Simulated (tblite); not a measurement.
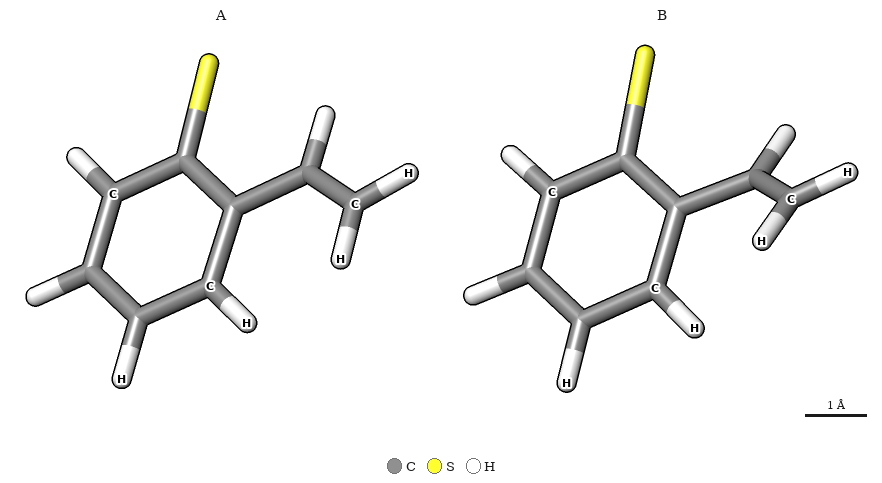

Two geometries of C8H7S (multiplicity 2), drawn at one scale. One is the start of a relaxation, the other its converged end. Style: stick. Shown at a tilt.

All numbers below come from GFN2-xTB geometry optimisation, gas phase in tblite. 

Which one is relaxed?

Structure A is the relaxed one. The largest move after the best rigid fit is that of an H atom, 0.54 Å. By element the largest moves are H 0.54 Å, C 0.17 Å, S 0.17 Å. Among the contacts that change: C–S 1.822 → 1.717 Å, C–C 1.357 → 1.331 Å, C–C 1.401 → 1.375 Å, C–H 1.097 → 1.079 Å. Among the angles between lasting bonds that change: H–C–H 118.7° → 115.9°, C–C–C 122.3° → 119.6°, C–C–S 115.6° → 118.0°. Among other motions, torsion angles change about C–C by about 25°. Over 75 geometry steps the energy falls by 21.8 kJ/mol.

The GFN2-xTB geometry optimisation behind this (16 atoms in its input) needed 0.57 s of wall time on one thread of Arm Neoverse V1, with a peak memory of 0.18 GiB. The host was shared with other jobs, which can slow a run.
